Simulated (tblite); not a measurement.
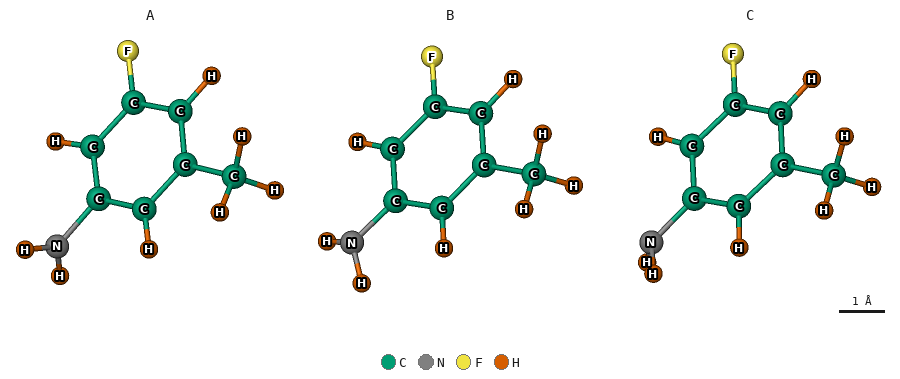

3 geometries from one relaxation of C$_{7}$H$_{8}$FN, in shuffled order. Style: ball-and-stick. Shown at a tilt.

Method: tblite, GFN2-xTB geometry optimisation, gas phase. 

### Put them in the order of the run, from the start to the converged end.

A, C, B. They are steps 0, 28, 73, at +84.6 kJ/mol, +19.5 kJ/mol relative to the last. An H atom moves most after the best rigid fit: 1.17 Å. By element the largest moves are H 1.17 Å, F 0.17 Å, N 0.16 Å, C 0.10 Å. Some distances before and after: C–N 1.443 → 1.376 Å, H–N 1.057 → 1.006 Å, C–H 1.116 → 1.088 Å, H–N 1.034 → 1.006 Å. Bond angles that change, for instance: H–N–H 123.2° → 115.1°, C–C–N 115.0° → 120.6°, C–C–C 116.3° → 120.8°. Over 73 geometry steps the energy falls by 84.6 kJ/mol.

Time and hardware: the GFN2-xTB geometry optimisation behind this (17 atoms in its input) needed 0.38 s of wall time on one thread of Arm Neoverse V2, with a peak memory of 0.18 GiB. The host was shared with other jobs, which can slow a run.
